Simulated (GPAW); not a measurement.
**Property calculation, with input and output: ZnHBr**

ZnHBr, SMILES [ZnH][Br], computed with LDA (PW92)/real-space grid, scalar-relativistic datasets (GPAW 26.7.0).

The geometry comes from this level: PBE0-D4/def2-TZVP.

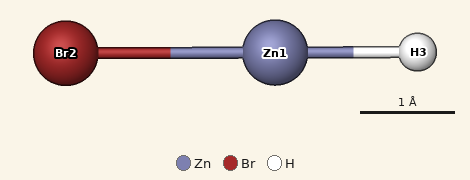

Figure 1. The input geometry (ball-and-stick view, seen at a tilt; atoms are numbered from 1 in the order of the input). Sticks mark near contacts.

**The input (run.py)**
```python
import numpy as np
from ase.io import read
from ase.units import Debye
from gpaw import GPAW

# Atomic positions
molecule = read("mol.xyz")
molecule.center(vacuum=4.5)

# Ground state
calc = GPAW(mode="fd", maxiter=100, xc="LDA", h=0.2, txt="-")
molecule.calc = calc

energy = molecule.get_potential_energy()
print(f"Energy: {energy:.5f} eV")
forces = molecule.get_forces()
print("Forces (eV/Ang)")
for symbol, f in zip(molecule.symbols, forces):
    print(f'{symbol:2} {f[0]:9.4f} {f[1]:9.4f} {f[2]:9.4f}')
dipole = molecule.get_dipole_moment() / Debye
print(f"Dipole: {np.linalg.norm(dipole):.3f} D")
homo, lumo = calc.get_homo_lumo()
print(f"HOMO                    {homo:.3f} eV")
print(f"LUMO: {lumo:.3f} eV")
print(f"Gap = {lumo - homo:.3f} eV")
```

**File mol.xyz**
```
3

Zn    -0.193800    -0.111300    -0.118200
Br     1.589400     0.729900     0.948500
H     -1.406500    -0.683300    -0.843500
```

Command:
```bash
OMP_NUM_THREADS=1 python run.py
```

**The program's output**
```
__  _  _
 | _ |_)|_||  |
 |__||  | ||/\| - 26.7.0

units:  Angstrom and eV
cores:  1
OpenMP: False

Versions:
  Python: 3.12.14
  ASE:    3.29.0
  Numpy:  2.5.5
  Scipy:  1.18.1
  Libxc:  7.0.0

        _gpaw.cpython-312-x86_64-linux-gnu.so

Input parameters:
  mode=FD(),
  h=0.2,
  maxiter=100,
  xc=XC(name='LDA')

Diagonalizing LCAO Hamiltonian
Converting LCAO to fd mode
       .----------------------------.
      /|                            |
     / |                            |
    /  |                            |
   /   |                            |
  /    |                            |
 *     |                            |
 |     |                            |
 |     |               Br           |
 |     |                            |
 |     |          Zn                |
 |     |      H                     |
 |     |                            |
 |     .----------------------------.
 |    /                            /
 |   /                            /
 |  /                            /
 | /                            /
 |/                            /
 *----------------------------*

Atoms  # Å, Bohr magnetons
|   | symbol |        x |        y |        z |    initial magnetic moments |
|---|--------|----------|----------|----------|-----------------------------|
| 0 |     Zn | 5.712700 | 5.072000 | 5.225300 | ( 0.0000,  0.0000,  0.0000) |
| 1 |     Br | 7.495900 | 5.913200 | 6.292000 | ( 0.0000,  0.0000,  0.0000) |
| 2 |      H | 4.500000 | 4.500000 | 4.500000 | ( 0.0000,  0.0000,  0.0000) |

Unit cell  # Å
| periodic |         x |         y |         z |   lengths |    angles |
|----------|-----------|-----------|-----------|-----------|-----------|
|       no | 11.995900 |  0.000000 |  0.000000 | 11.995900 | 90.000000 |
|       no |  0.000000 | 10.413200 |  0.000000 | 10.413200 | 90.000000 |
|       no |  0.000000 |  0.000000 | 10.792000 | 10.792000 | 90.000000 |

Number of symmetries: 1
Symmetry operations  # r_c * U_cc + t_c -> r_c
|   | kind |            matrix            |
|---|------|------------------------------|
| 0 |  E   |  1, 0, 0,  0, 1, 0,  0, 0, 1 |

BZ-sampling:
  Number of BZ points: 1
  Number of IBZ points: 1

  Monkhorst-Pack size: [1, 1, 1]
  Monkhorst-Pack shift: [0, 0, 0]

K-points  # in reciprocal-cell coordinates
|   |                                coordinates |     weight |
|---|--------------------------------------------|------------|
| 0 | (  0.00000000,   0.00000000,   0.00000000) | 1.00000000 |

Uniform wave function grid shape: (np.int64(59), np.int64(51), np.int64(51))
Spin-components: 1 (collinear spins)
Bands:           14
Projectors:      14
Spin-degeneracy: 2
Datatype:        float64

  Storage: CPU
  Wave functions: 17_187_408 bytes (17_187_408 per core)

Parallelization:
  kpt:    1
  domain: 1
  band:   1

Density:
  Valence electrons: 20.0
  Components: 1
  Grid points: [60 52 52]
  Charge: 0.0  # |e|

Potential:
  Grid points: [60 52 52]

species:
  Zn:
    name:    Zinc
    Z:       30.0
    valence: 12
    core:    18
    charge:  0.0  # [|e|]
    file:    Zn.LDA.gz
    compensation charges:
      type: gauss
      rc: 0.37  # [Å]
      lmax: 2
    cutoffs:
      filter: 2.14  # [Å]
      core: 2.28  # [Å]
    projectors
    | kind |    occ | energy [eV] | rcut [Å] |
    |------|--------|-------------|----------|
    |   4s |  2.000 |      -6.218 |    1.286 |
    |   4p |  0.000 |      -1.230 |    1.270 |
    |   3d | 10.000 |     -10.426 |    1.180 |
    |    s |        |      20.994 |    1.286 |
    |    p |        |      25.981 |    1.270 |
    |    d |        |      16.786 |    1.180 |

    Using partial waves for Zn as LCAO basis

  Br:
    name:    Bromine
    Z:       35.0
    valence: 7
    core:    28
    charge:  0.0  # [|e|]
    file:    Br.LDA.gz
    compensation charges:
      type: gauss
      rc: 0.35  # [Å]
      lmax: 2
    cutoffs:
      filter: 1.98  # [Å]
      core: 2.38  # [Å]
    projectors
    | kind |    occ | energy [eV] | rcut [Å] |
    |------|--------|-------------|----------|
    |   4s |  2.000 |     -20.306 |    1.111 |
    |   4p |  5.000 |      -8.003 |    1.111 |
    |    s |        |       6.906 |    1.111 |
    |    p |        |      19.208 |    1.111 |
    |    d |        |       0.000 |    1.111 |

    Using partial waves for Br as LCAO basis

  H:
    name:    Hydrogen
    Z:       1.0
    valence: 1
    core:    0
    charge:  0.0  # [|e|]
    file:    H.LDA.gz
    compensation charges:
      type: gauss
      rc: 0.15  # [Å]
      lmax: 2
    cutoffs:
      filter: 0.85  # [Å]
      core: 0.53  # [Å]
    projectors
    | kind |    occ | energy [eV] | rcut [Å] |
    |------|--------|-------------|----------|
    |   1s |  1.000 |      -6.353 |    0.476 |
    |    s |        |      20.858 |    0.476 |
    |    p |        |       0.000 |    0.476 |

    Using partial waves for H as LCAO basis

Reference energy: -119612.575050  # eV

eigensolver:
  PPCG
  Converge bands: occupied
  niter=2

density mixing:
  MSR1-Mixer
  Pratt-step length: 0.05
  Maximum mixing coefficient: 0.75
  Old densities: 10
  SVD Regularization: 0.005
  Good broyden scale: 1.0
  Trust region scale: 1.0
  Backstep threshold: 4.0
  History deletion threshold: 6.0
  Fourier metric: weight=20.0, sigma=0.015

occupation numbers:
  # Zero width

FastPoissonSolver using
    Stencil: 6*3+1=19 point O(h^6) finite-difference Laplacian
    FFT axes: []
    FST axes: [np.int64(1), np.int64(2), np.int64(0)]

xc functional:
  name: None
interpolation: tri-quintic # 5. degree polynomial

Initialization done in: 1.802 s

convergence criteria:
- Maximum [total energy] change in last 3 cyles: 0.0005 eV / valence electron
- Maximum integral of absolute [dens]ity change: 0.0001 electrons / valence electron
- Maximum integral of absolute [eigenst]ate change: 4e-08 eV^2 / valence electron
maximum number of iterations: 100

SCF iterations
|iter     |     time |      energy | eigst |  dens |
|---------|----------|-------------|-------|-------|
|iter:   1| 00:00:02 |   -7.975859 | +0.51 |       |
|iter:   2| 00:00:03 |   -7.844842 | -0.67 | -1.09 |
|iter:   3| 00:00:04 |   -7.197711 | -0.23 | -1.12 |
|iter:   4| 00:00:05 |   -7.174864 | -0.89 | -1.70 |
|iter:   5| 00:00:06 |   -7.175525 | -1.81 | -2.17 |
|iter:   6| 00:00:07 |   -7.175650c| -2.67 | -2.54 |
|iter:   7| 00:00:08 |   -7.175687c| -3.20 | -2.97 |
|iter:   8| 00:00:09 |   -7.175696c| -3.88 | -3.53 |
|iter:   9| 00:00:10 |   -7.175698c| -4.44 | -4.00c|
|iter:  10| 00:00:11 |   -7.175698c| -4.99 | -4.69c|
|iter:  11| 00:00:12 |   -7.175698c| -5.78 | -4.94c|
|iter:  12| 00:00:13 |   -7.175698c| -6.34 | -5.18c|
|iter:  13| 00:00:14 |   -7.175698c| -6.89 | -5.62c|
|iter:  14| 00:00:15 |   -7.175698c| -7.47c| -5.92c|

Converged in 14 steps
SCF loop duration: 13.712 s (0.979 s/step)
Energy contributions relative to reference atoms: (reference = -119612.575050)

Energy contributions:
  Kinetic:           6.349252
  Coulomb:          -7.165462
  Zero:             -0.005647
  External:          0.000000
  Xc:               -6.353841
  Entropy:           0.000000
  Spinorbit:         0.000000
  ----------------------------
  Free energy:      -7.175698
  Extrapolated:     -7.175698

dipole moment: (-0.268124, -0.127081, -0.160955)  # |e|*Ang

Fermi level: -4.551
Eigenvalues  # (at kpt = [0.000, 0.000, 0.000])
| band index |      eig [eV] | occ [0-2] |
|------------|---------------|-----------|
|          0 |       -19.777 |     2.000 |
|        ... |               |           |
|          2 |       -12.306 |     2.000 |
|          3 |       -12.305 |     2.000 |
|          4 |       -12.258 |     2.000 |
|          5 |       -12.257 |     2.000 |
|          6 |        -9.457 |     2.000 |
|          7 |        -8.127 |     2.000 |
|          8 |        -7.288 |     2.000 |
|          9 |        -7.287 |     2.000 |
|         10 |        -1.814 |     0.000 |
|         11 |        -1.627 |     0.000 |
|         12 |        -1.623 |     0.000 |
|         13 |         0.450 |     0.000 |

Gap: 5.473 eV
Transition (v -> c):
  (s=0, k=0, n=9, [0.00, 0.00, 0.00]) -> (s=0, k=0, n=10, [0.00, 0.00, 0.00])
No difference between direct/indirect transitions
vacuum-level: 0.000  # V
Energy: -7.17570 eV

Forces  # eV/Ang
|        x |        y |        z |
|----------|----------|----------|
|  0.20028 |  0.09027 |  0.11146 |  # Zn   0
| -0.60852 | -0.28816 | -0.37906 |  # Br   1
|  0.40744 |  0.19776 |  0.23970 |  # H    2

Force computation time: 0.114  # s
Forces (eV/Ang)
Zn    0.2003    0.0903    0.1115
Br   -0.6085   -0.2882   -0.3791
H     0.4074    0.1978    0.2397
Dipole: 1.621 D
HOMO                    -7.287 eV
LUMO: -1.814 eV
Gap = 5.473 eV
```

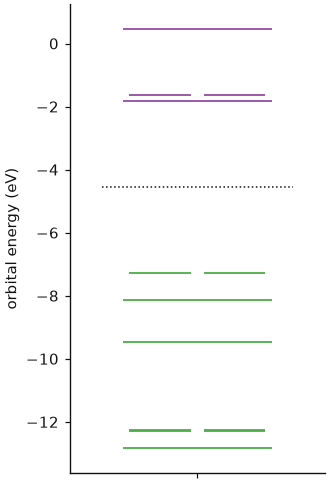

Figure 2. Orbital energies near the frontier; the dotted line parts filled from empty levels, and levels within 0.02 eV of each other stand side by side. Highest filled −7.29 eV, lowest empty −1.81 eV, 5.48 eV apart.

**Key numbers**

```csv
quantity,value
outcome,converged
energy relative to the program's reference atoms,−7.1757 eV
largest force,0.773 eV/Å
HOMO,−7.29 eV
LUMO,−1.81 eV
dipole moment,1.62 D
hardware,"1 thread of AMD EPYC (Zen 3), 192 GiB of memory available, shared host"
wall time,17 s
peak memory,0.41 GiB
```
